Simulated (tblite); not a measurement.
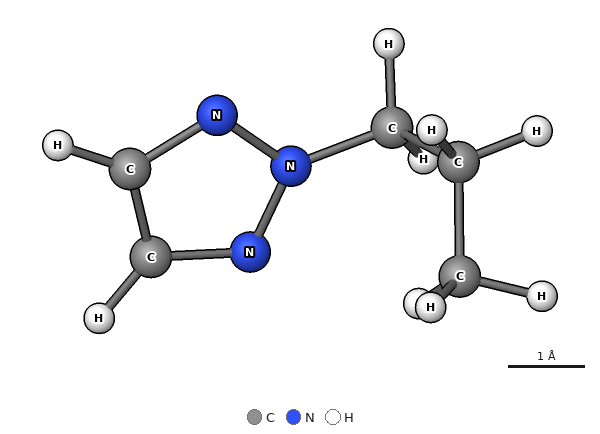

Fig. 1: The input geometry (ball-and-stick view, seen on its broad side). Bond lengths as drawn: C–C 1.38 to 1.51 Å, C–H 1.08 to 1.13 Å, C–N 1.35 to 1.43 Å and N–N 1.33 to 1.34 Å.

Geometry relaxation, with input and output: C5H9N3 (part 1 of 4)

System: C5H9N3.
Method: GFN2-xTB geometry optimisation, gas phase (tblite 0.8.0).

## Input
```
{"job": {"kind": "relax", "xc": "GFN2-xTB", "basis": "xTB"}, "charge": 0, "multiplicity": 1}
C     -1.819800     0.309600    -0.838900
C     -1.677700    -0.037000     0.618100
C     -0.505100    -0.977400     0.759100
N      0.697000    -0.369400     0.277000
N      1.528300     0.321300     1.063000
C      2.583000     0.766300     0.351600
C      2.397700     0.314200    -0.936600
N      1.234400    -0.383000    -0.938900
H     -2.847800    -0.055200    -1.108400
H     -1.105700    -0.285000    -1.414300
H     -1.731100     1.409300    -1.001100
H     -1.552600     0.861600     1.259700
H     -2.585600    -0.608500     0.980100
H     -0.375500    -1.216300     1.829000
H     -0.699800    -1.868200     0.136300
H      3.409100     1.359100     0.744000
H      3.044100     0.470400    -1.789700
```

The first line tells a small driver script what to run in tblite; the rest is the geometry in Å.

Run as:
```bash
OMP_NUM_THREADS=1 python <driver script> task.json out
```

## Log
```
step      E/eV     max force
  0    -653.70658    4.408
  1    -654.05112    1.201
  2    -654.14237    0.690
  3    -654.20836    0.669
  4    -654.24515    0.476
  5    -654.27221    0.447
  6    -654.29322    0.326
  7    -654.30923    0.245
  8    -654.31703    0.171
  9    -654.32087    0.157
 10    -654.32409    0.154
 11    -654.32725    0.141
 12    -654.32974    0.112
 13    -654.33146    0.090
 14    -654.33284    0.083
 15    -654.33409    0.080
 16    -654.33494    0.060
 17    -654.33537    0.049
 18    -654.33562    0.045
 19    -654.33588    0.037
 20    -654.33617    0.039
 21    -654.33644    0.039
 22    -654.33662    0.030
 23    -654.33671    0.023
 24    -654.33678    0.026
 25    -654.33687    0.030
 26    -654.33697    0.030
 27    -654.33707    0.024
 28    -654.33714    0.018
 29    -654.33720    0.020
 30    -654.33729    0.026
 31    -654.33740    0.031
 32    -654.33751    0.024
 33    -654.33761    0.023
 34    -654.33770    0.023
 35    -654.33781    0.027
 36    -654.33796    0.033
 37    -654.33813    0.037
 38    -654.33830    0.034
 39    -654.33848    0.038
 40    -654.33865    0.038
 41    -654.33878    0.026
 42    -654.33887    0.021
 43    -654.33891    0.017
 44    -654.33896    0.017
 45    -654.33900    0.020
 46    -654.33905    0.023
 47    -654.33910    0.019
 48    -654.33916    0.022
 49    -654.33923    0.021
 50    -654.33929    0.023
 51    -654.33935    0.025
 52    -654.33940    0.018
 53    -654.33943    0.013
 54    -654.33946    0.012
 55    -654.33949    0.013
 56    -654.33952    0.017
 57    -654.33957    0.022
 58    -654.33965    0.033
 59    -654.33975    0.040
 60    -654.33988    0.044
 61    -654.34007    0.046
 62    -654.34040    0.060
 63    -654.34096    0.084
 64    -654.34172    0.095
 65    -654.34273    0.078
 66    -654.34396    0.098
 67    -654.34267    0.315
 68    -654.34602    0.202
 69    -654.34617    0.139
 70    -654.34842    0.075
 71    -654.34879    0.302
 72    -654.35141    0.104
 73    -654.35353    0.088
 74    -654.35112    0.460
 75    -654.35853    0.071
 76    -654.36122    0.090
 77    -654.35033    0.610
 78    -654.36415    0.105
 79    -654.36614    0.123
 80    -654.35860    0.620
 81    -654.37037    0.142
 82    -654.37287    0.154
 83    -654.36865    0.662
 84    -654.37951    0.138
 85    -654.38282    0.159
 86    -654.37973    0.649
 87    -654.39191    0.134
 88    -654.39539    0.140
 89    -654.39882    0.417
 90    -654.40360    0.103
 91    -654.40561    0.110
 92    -654.40842    0.249
 93    -654.41086    0.098
 94    -654.41260    0.126
 95    -654.41658    0.144
 96    -654.41818    0.117
 97    -654.41951    0.096
 98    -654.42079    0.077
 99    -654.42174    0.155
100    -654.42231    0.068
101    -654.42277    0.043
102    -654.42314    0.055
103    -654.42335    0.063
104    -654.42355    0.045
105    -654.42382    0.027
106    -654.42394    0.030
107    -654.42404    0.027
108    -654.42412    0.022
109    -654.42421    0.023
110    -654.42428    0.021
111    -654.42435    0.019
112    -654.42445    0.026
113    -654.42462    0.031
114    -654.42487    0.049
115    -654.42520    0.046
116    -654.42564    0.069
117    -654.42625    0.055
118    -654.42710    0.069
119    -654.42801    0.096
120    -654.42878    0.081
121    -654.42914    0.062
122    -654.42965    0.140
123    -654.43017    0.061
124    -654.43066    0.036
125    -654.43156    0.045
126    -654.43199    0.070
127    -654.43225    0.031
128    -654.43240    0.077
129    -654.43254    0.042
130    -654.43270    0.041
131    -654.43284    0.024
132    -654.43303    0.028
133    -654.43321    0.030
134    -654.43332    0.021
135    -654.43340    0.041
136    -654.43340    0.033
137    -654.43348    0.013
138    -654.43350    0.016
139    -654.43353    0.014
140    -654.43354    0.010
141    -654.43356    0.007
```

## Trajectory as extended XYZ (Å, eV, eV/Å), 47 of the 142 frames kept, from step=0 to step=141
```
17
Properties=species:S:1:pos:R:3:forces:R:3 step=0 energy=-653.70658
C    -1.8198    0.3096   -0.8389   -1.5630   0.1810  -0.6130
C    -1.6777   -0.0370    0.6181   -0.8030  -0.1060   1.1540
C    -0.5051   -0.9774    0.7591    0.4890  -0.3200   0.1890
N     0.6970   -0.3694    0.2770    3.9640   1.8670  -0.4830
N     1.5283    0.3213    1.0630   -0.0720   0.4390   1.5050
C     2.5830    0.7663    0.3516   -1.0360  -0.4080   0.8130
C     2.3977    0.3142   -0.9366   -1.4300  -0.8540  -0.0350
N     1.2344   -0.3830   -0.9389   -0.2750  -0.5130  -1.4110
H    -2.8478   -0.0552   -1.1084    0.8910   0.7630  -0.3810
H    -1.1057   -0.2850   -1.4143   -0.1270   0.6220  -0.1770
H    -1.7311    1.4093   -1.0011   -0.0240  -1.0740  -0.2110
H    -1.5526    0.8616    1.2597   -0.0270  -0.5730  -0.3270
H    -2.5856   -0.6085    0.9801    0.8530   0.7200  -0.1740
H    -0.3755   -1.2163    1.8290    0.2670  -0.1640  -0.4590
H    -0.6998   -1.8682    0.1363    0.2000   0.1410   0.4090
H     3.4091    1.3591    0.7440   -0.7320  -0.4150   0.0780
H     3.0441    0.4704   -1.7897   -0.5760  -0.3060   0.1250
17
Properties=species:S:1:pos:R:3:forces:R:3 step=3 energy=-654.20836
C    -1.8582    0.3057   -0.8407    0.0070  -0.0740   0.0470
C    -1.6798   -0.0432    0.6320    0.3390  -0.0270  -0.1600
C    -0.4559   -0.9611    0.7516    0.0020  -0.0050   0.0540
N     0.7754   -0.3391    0.2789   -0.3570  -0.1900   0.2110
N     1.5375    0.3421    1.1108   -0.1590  -0.2040  -0.2520
C     2.5520    0.7535    0.3717    0.0770   0.0210  -0.1960
C     2.3578    0.2909   -0.9364    0.1040   0.1130   0.1560
N     1.2269   -0.3961   -0.9683   -0.2150  -0.0280   0.6330
H    -2.8370   -0.0219   -1.1434   -0.3380   0.1590  -0.3960
H    -1.1211   -0.2445   -1.4213   -0.0530   0.2050  -0.1840
H    -1.7351    1.3657   -1.0165   -0.0600   0.0760  -0.1460
H    -1.5533    0.8420    1.2514    0.0630   0.0400   0.0170
H    -2.5590   -0.5835    0.9835    0.1220  -0.0360   0.1760
H    -0.3510   -1.2275    1.8081    0.4020  -0.0420  -0.1510
H    -0.6797   -1.8585    0.1575    0.4000   0.1450   0.1050
H     3.3676    1.3357    0.7478   -0.0820   0.0000   0.1380
H     3.0060    0.4517   -1.7767   -0.2520  -0.1530  -0.0520
17
Properties=species:S:1:pos:R:3:forces:R:3 step=6 energy=-654.29322
C    -1.8755    0.3011   -0.8448   -0.0370   0.1380  -0.2390
C    -1.6576   -0.0469    0.6238   -0.2300   0.0660   0.0020
C    -0.4387   -0.9550    0.7563   -0.1750  -0.1440   0.1310
N     0.7717   -0.3440    0.3017    0.0370   0.0960   0.0170
N     1.5324    0.3368    1.1172    0.0580   0.0640   0.1970
C     2.5439    0.7512    0.3697   -0.0400   0.0130   0.1160
C     2.3425    0.2860   -0.9245   -0.1610  -0.0960   0.0300
N     1.2077   -0.4057   -0.9318    0.0410  -0.0500  -0.1730
H    -2.8632    0.0091   -1.1951    0.0410   0.0370   0.0510
H    -1.1327   -0.2097   -1.4468    0.0020  -0.0960  -0.1790
H    -1.7446    1.3582   -1.0361   -0.0740   0.2000   0.0380
H    -1.5436    0.8392    1.2476    0.1450   0.0770  -0.0860
H    -2.5314   -0.5783    1.0036    0.0750  -0.1120   0.0770
H    -0.2972   -1.2375    1.7939    0.1280  -0.0180   0.2700
H    -0.6290   -1.8483    0.1701    0.1470  -0.2190  -0.1920
H     3.3450    1.3290    0.7661    0.1230   0.1280   0.1190
H     2.9633    0.4268   -1.7808   -0.0810  -0.0830  -0.1780
17
Properties=species:S:1:pos:R:3:forces:R:3 step=9 energy=-654.32087
C    -1.8807    0.3104   -0.8625    0.0510   0.0210   0.0580
C    -1.6622   -0.0452    0.6169    0.0670  -0.0880  -0.0400
C    -0.4434   -0.9655    0.7670    0.1120  -0.0120  -0.0400
N     0.7668   -0.3412    0.3136    0.0220   0.0040   0.0220
N     1.5331    0.3379    1.1293   -0.0040   0.0350  -0.0020
C     2.5416    0.7533    0.3776    0.0410   0.0180   0.0140
C     2.3319    0.2804   -0.9194    0.0480   0.0200   0.0040
N     1.2006   -0.4122   -0.9224    0.0050   0.0440   0.0520
H    -2.8712    0.0235   -1.2100    0.0580   0.0140   0.0770
H    -1.1394   -0.2039   -1.4722   -0.0880   0.0190  -0.0430
H    -1.7554    1.3746   -1.0399   -0.0360   0.0320   0.0460
H    -1.5266    0.8450    1.2363    0.0610  -0.0320  -0.1410
H    -2.5185   -0.5868    1.0182   -0.0640   0.0080  -0.0290
H    -0.2688   -1.2419    1.8098   -0.1400   0.0210   0.0050
H    -0.5961   -1.8613    0.1608    0.0180  -0.0340   0.0360
H     3.3448    1.3361    0.7817   -0.0530  -0.0190  -0.0300
H     2.9366    0.4089   -1.7948   -0.0990  -0.0500   0.0130
17
Properties=species:S:1:pos:R:3:forces:R:3 step=12 energy=-654.32974
C    -1.8767    0.3168   -0.8628   -0.0250  -0.0440   0.0010
C    -1.6569   -0.0559    0.6101    0.0580  -0.0040  -0.0150
C    -0.4346   -0.9727    0.7671   -0.0880  -0.0080   0.0150
N     0.7700   -0.3386    0.3205   -0.0220  -0.0340   0.0450
N     1.5345    0.3441    1.1350   -0.0010  -0.0250  -0.0340
C     2.5433    0.7548    0.3813   -0.0100   0.0160  -0.0230
C     2.3316    0.2803   -0.9144    0.0060   0.0210  -0.0070
N     1.2003   -0.4089   -0.9154   -0.0310  -0.0270   0.0720
H    -2.8662    0.0297   -1.2021   -0.0880   0.0000   0.0220
H    -1.1525   -0.2001   -1.4879    0.0200   0.0540  -0.0350
H    -1.7636    1.3849   -1.0329    0.0260  -0.0410   0.0550
H    -1.5111    0.8422    1.2127    0.0390  -0.0370  -0.0010
H    -2.5210   -0.5880    1.0172    0.0590   0.0550  -0.0780
H    -0.2802   -1.2404    1.8167   -0.0740   0.0030  -0.0630
H    -0.5821   -1.8720    0.1620    0.0490   0.0120   0.0650
H     3.3415    1.3390    0.7841    0.0500   0.0450   0.0040
H     2.9167    0.3967   -1.8011    0.0330   0.0140  -0.0250
17
Properties=species:S:1:pos:R:3:forces:R:3 step=15 energy=-654.33409
C    -1.8786    0.3157   -0.8647   -0.0340   0.0060  -0.0630
C    -1.6491   -0.0608    0.6028   -0.0440   0.0530  -0.0290
C    -0.4356   -0.9766    0.7680    0.0400   0.0020  -0.0010
N     0.7709   -0.3407    0.3294    0.0420  -0.0050  -0.0020
N     1.5362    0.3460    1.1380    0.0320   0.0110   0.0510
C     2.5437    0.7585    0.3814   -0.0070   0.0180   0.0050
C     2.3293    0.2810   -0.9127   -0.0430  -0.0180  -0.0130
N     1.1979   -0.4108   -0.9058    0.0280  -0.0330  -0.0520
H    -2.8738    0.0341   -1.1955   -0.0350  -0.0020   0.0110
H    -1.1580   -0.1905   -1.5018    0.0160   0.0130  -0.0260
H    -1.7654    1.3851   -1.0225    0.0110  -0.0120   0.0150
H    -1.4967    0.8370    1.2004    0.0340   0.0220   0.0580
H    -2.5161   -0.5827    1.0083   -0.0130  -0.0050  -0.0070
H    -0.2948   -1.2402    1.8163   -0.0250  -0.0230   0.0720
H    -0.5679   -1.8788    0.1695   -0.0010  -0.0520  -0.0190
H     3.3431    1.3447    0.7852   -0.0170   0.0010  -0.0330
H     2.9078    0.3912   -1.8063    0.0150   0.0240   0.0330
17
Properties=species:S:1:pos:R:3:forces:R:3 step=18 energy=-654.33562
C    -1.8814    0.3154   -0.8693    0.0090   0.0140   0.0170
C    -1.6481   -0.0590    0.5987    0.0200  -0.0160   0.0150
C    -0.4345   -0.9786    0.7687    0.0010  -0.0150   0.0110
N     0.7741   -0.3433    0.3328    0.0070  -0.0320   0.0090
N     1.5392    0.3464    1.1406   -0.0040  -0.0150  -0.0130
C     2.5430    0.7610    0.3807   -0.0060  -0.0020  -0.0100
C     2.3269    0.2811   -0.9131    0.0110   0.0060   0.0080
N     1.1989   -0.4145   -0.9044    0.0080  -0.0140   0.0210
H    -2.8800    0.0348   -1.1920    0.0090   0.0080  -0.0160
H    -1.1587   -0.1862   -1.5087   -0.0240   0.0010  -0.0120
H    -1.7649    1.3847   -1.0179   -0.0150   0.0250  -0.0340
H    -1.4891    0.8365    1.2012    0.0010  -0.0070   0.0010
H    -2.5157   -0.5806    1.0036   -0.0070   0.0050   0.0080
H    -0.3036   -1.2415    1.8206   -0.0030   0.0010   0.0010
H    -0.5637   -1.8843    0.1715   -0.0040   0.0080   0.0050
H     3.3431    1.3476    0.7818   -0.0120   0.0120  -0.0300
H     2.9075    0.3926   -1.8049    0.0100   0.0230   0.0170
17
Properties=species:S:1:pos:R:3:forces:R:3 step=21 energy=-654.33644
C    -1.8821    0.3182   -0.8702    0.0050   0.0040   0.0120
C    -1.6456   -0.0597    0.5982    0.0010   0.0030  -0.0090
C    -0.4328   -0.9821    0.7709   -0.0310   0.0020  -0.0030
N     0.7780   -0.3502    0.3362   -0.0080  -0.0140   0.0030
N     1.5407    0.3444    1.1419   -0.0100  -0.0130   0.0110
C     2.5411    0.7624    0.3796   -0.0030   0.0020   0.0160
C     2.3260    0.2810   -0.9122   -0.0050  -0.0140  -0.0040
N     1.2013   -0.4200   -0.9016   -0.0030  -0.0230   0.0020
H    -2.8814    0.0373   -1.1929    0.0210   0.0130   0.0100
H    -1.1635   -0.1831   -1.5150   -0.0090   0.0040   0.0130
H    -1.7676    1.3883   -1.0213   -0.0090  -0.0080  -0.0050
H    -1.4842    0.8351    1.2022   -0.0040  -0.0160  -0.0160
H    -2.5162   -0.5787    1.0029    0.0310   0.0140  -0.0030
H    -0.3083   -1.2427    1.8247    0.0110  -0.0030  -0.0220
H    -0.5618   -1.8873    0.1731   -0.0090   0.0000   0.0130
H     3.3406    1.3517    0.7745    0.0130   0.0370   0.0040
H     2.9087    0.3974   -1.8010    0.0090   0.0110  -0.0210
17
Properties=species:S:1:pos:R:3:forces:R:3 step=25 energy=-654.33687
C    -1.8817    0.3202   -0.8701    0.0010  -0.0010  -0.0050
C    -1.6438   -0.0591    0.5965    0.0090   0.0010   0.0080
C    -0.4341   -0.9837    0.7708    0.0150  -0.0070  -0.0040
N     0.7795   -0.3553    0.3379    0.0060  -0.0060  -0.0050
N     1.5407    0.3420    1.1434   -0.0010   0.0010  -0.0110
C     2.5398    0.7632    0.3806    0.0000  -0.0010  -0.0080
C     2.3257    0.2794   -0.9116    0.0100   0.0030   0.0080
N     1.2033   -0.4257   -0.9000    0.0120   0.0030   0.0030
H    -2.8806    0.0400   -1.1914   -0.0160  -0.0030   0.0010
H    -1.1658   -0.1815   -1.5163    0.0160  -0.0030   0.0000
H    -1.7695    1.3898   -1.0230    0.0080   0.0100   0.0050
H    -1.4817    0.8338    1.2009    0.0070   0.0190   0.0010
H    -2.5134   -0.5765    1.0024   -0.0080  -0.0040   0.0030
H    -0.3096   -1.2439    1.8242    0.0000  -0.0020  -0.0020
H    -0.5634   -1.8899    0.1753   -0.0140  -0.0050  -0.0030
H     3.3389    1.3585    0.7712   -0.0300   0.0010   0.0010
H     2.9088    0.4009   -1.8007   -0.0160  -0.0060   0.0080
17
Properties=species:S:1:pos:R:3:forces:R:3 step=28 energy=-654.33714
C    -1.8812    0.3217   -0.8709    0.0030  -0.0040   0.0110
C    -1.6416   -0.0578    0.5958    0.0070  -0.0040   0.0120
C    -0.4335   -0.9858    0.7696   -0.0050  -0.0070   0.0090
N     0.7817   -0.3603    0.3379    0.0000  -0.0130  -0.0010
N     1.5400    0.3402    1.1435   -0.0120   0.0010  -0.0090
C     2.5383    0.7637    0.3811   -0.0090   0.0070  -0.0050
C     2.3268    0.2777   -0.9101   -0.0010   0.0060  -0.0070
N     1.2068   -0.4308   -0.8991   -0.0020   0.0000  -0.0020
H    -2.8815    0.0419   -1.1894    0.0040  -0.0040  -0.0060
H    -1.1646   -0.1808   -1.5164   -0.0030   0.0070  -0.0040
H    -1.7697    1.3918   -1.0232    0.0120  -0.0040   0.0020
H    -1.4786    0.8359    1.1996    0.0120   0.0020  -0.0020
H    -2.5112   -0.5751    1.0027   -0.0030   0.0070   0.0010
H    -0.3097   -1.2457    1.8230   -0.0030  -0.0020   0.0060
H    -0.5679   -1.8932    0.1765    0.0020   0.0120  -0.0090
H     3.3326    1.3658    0.7697   -0.0120   0.0020   0.0130
H     2.9062    0.4028   -1.8003    0.0100  -0.0070  -0.0090
```

Time and hardware: the GFN2-xTB geometry optimisation behind this (17 atoms in its input) took 0.81 s of wall time on one thread of Arm Neoverse V1, with a peak memory of 0.18 GiB. The host was shared with other jobs.
